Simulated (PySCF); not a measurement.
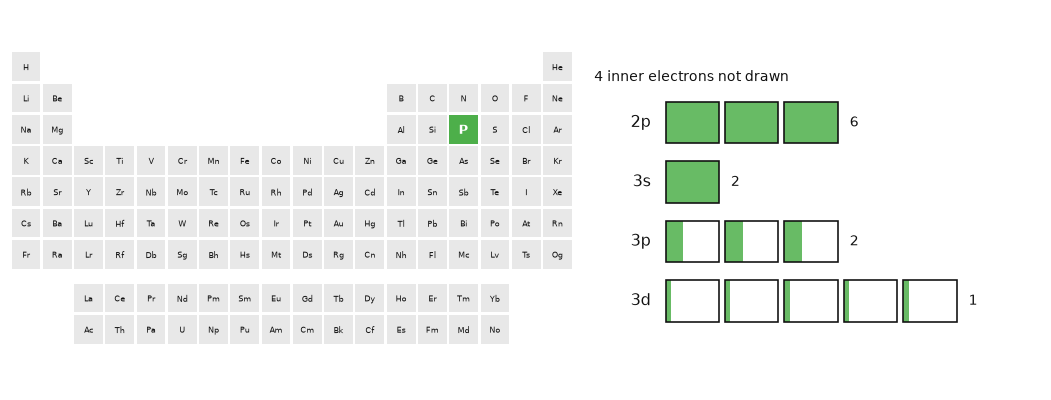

Figure 1. Left, the place of phosphorus in the periodic table; right, the outer shells of the nominal configuration: a box for each of the 2l + 1 orbitals, shaded by the share of the shell that is filled, with the electron count at the right.

# Run report: P, atomic calculation

- system: P, configuration 1s2 2s2 2p6 3s2 3p2 3d1, multiplicity 4.
- method: unrestricted PBE0, def2-TZVPPD, non-relativistic, point nucleus (PySCF)

**The input**
```python
from pyscf import gto, scf, dft, mp, cc
import basis_set_exchange as bse
mol = gto.M(atom="P 0 0 0", charge=0, spin=3, symmetry="D2h",
            basis=gto.basis.parse(bse.get_basis("def2-TZVPPD", elements=["P"], fmt="nwchem")))
mf = dft.UKS(mol, xc="PBE0")
mf.irrep_nelec = {'Ag': (4, 3), 'B1u': (1, 1), 'B2u': (2, 1), 'B3u': (2, 1)}
mf.kernel()
```

The script is an equivalent of what the driver set up; the driver started from orbitals of its own, so the log can be shorter than this script's would be, and it computed the properties (radii, ⟨L²⟩, response) afterwards. It held the occupations shell by shell, which the script's counts by irreducible representation don't always enforce.

**The program's output (extracts)**
```
damping factor = 0
level_shift factor = 0
DIIS = <class 'pyscf.scf.diis.CDIIS'>
diis_start_cycle = 1
diis_space = 10
diis_damp = 0
SCF conv_tol = 1e-09
SCF conv_tol_grad = None
number electrons alpha = 9  beta = 6
XC functionals = PBE0
    C. Adamo and V. Barone.,  J. Chem. Phys. 110, 6158 (1999)
    M. Ernzerhof and G. E. Scuseria.,  J. Chem. Phys. 110, 5029 (1999)
cycle= 1 E= -340.823776294787  delta_E= -0.0206  |g|= 0.0339  |ddm|= 2.18
cycle= 2 E= -340.823554035984  delta_E= 0.000222  |g|= 0.0389  |ddm|= 2.46
cycle= 3 E= -340.808359824414  delta_E= 0.0152  |g|= 0.0121  |ddm|= 1.37
cycle= 4 E= -340.8086283454  delta_E= -0.000269  |g|= 0.00944  |ddm|= 0.0419
cycle= 5 E= -340.807779336759  delta_E= 0.000849  |g|= 0.00108  |ddm|= 0.325
cycle= 6 E= -340.807779698351  delta_E= -3.62e-07  |g|= 0.00032  |ddm|= 0.00622
cycle= 7 E= -340.807780021906  delta_E= -3.24e-07  |g|= 0.000134  |ddm|= 0.00469
cycle= 8 E= -340.807779939298  delta_E= 8.26e-08  |g|= 0.00011  |ddm|= 0.00962
cycle= 9 E= -340.807779797342  delta_E= 1.42e-07  |g|= 3.74e-06  |ddm|= 0.00419
cycle= 10 E= -340.807779797326  delta_E= 1.59e-11  |g|= 8e-07  |ddm|= 8.52e-05
converged SCF energy = -340.807779797326  <S^2> = 3.7515357  2S+1 = 4.0007678
```

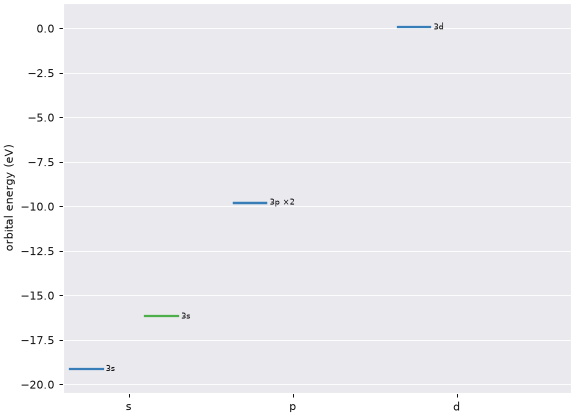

Figure 2. Orbital energies of the mean field, from the top down to −19.1 eV, by angular momentum, α spin at the left of each column and β at the right; ×n counts the orbitals under one label. Empty levels that the record names by l alone aren't drawn. The highest filled orbital is 3d α at 0.0798 eV, the lowest empty one p α at −7.27 eV. A filled level above zero isn't a property of the atom (see the remarks).

**Key numbers**

```
      quantity                                        value
       outcome  converged; a filled orbital lies above zero
  total energy                          −340.807780 hartree
kinetic energy                           340.306564 hartree
          ⟨S²⟩                                        3.752
          ⟨L²⟩                                         7.95
SCF iterations                                           10
      hardware                    1 CPU thread, shared host
      CPU time                      1.4 s (integrals apart)
```

**Remarks**

The highest filled orbital (3d, 0.0798 eV) lies above zero. Either the basis lacks functions of the right size for that shell or the functional's self-interaction leaves it unbound, so its level and radius depend on the basis and aren't properties of the atom. The driver held the occupations shell by shell, and empty p and s levels lie below the filled 3d. The script shown fixes the counts by irreducible representation only, so by itself it can fall to another configuration. This is not the ground configuration of the species. ⟨L²⟩ departs from that of the intended term, so the determinant mixes terms.
